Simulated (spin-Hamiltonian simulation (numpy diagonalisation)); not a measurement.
# Zeeman diagram of Rh²⁺

Levels of a spin Hamiltonian for Rh²⁺ with the field along y. Spin S = 1/2; g⊥ = 2.3708 and g∥ = 1.9701; A⊥(¹⁰³Rh) = −36.0 MHz and A∥(¹⁰³Rh) = −5.74 MHz.

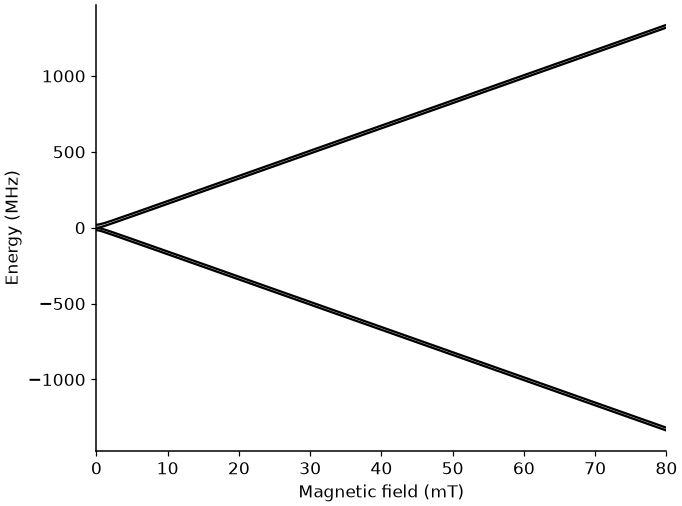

The diagram has 4 levels: 2S + 1 = 2 for the electron spin times 2I + 1 = 2 for the ¹⁰³Rh nucleus. At zero field they fall into three groups between 0 and 36.0 MHz above the lowest. The splitting comes from the hyperfine coupling alone. Towards strong fields the slopes approach ±g μ_B/2h = ±16.6 GHz/T. Within each bundle neighbouring levels end up about |A|/2 = 18.0 MHz apart, with A the hyperfine coupling along y.

Unless a measurement is named, the values are calculated.
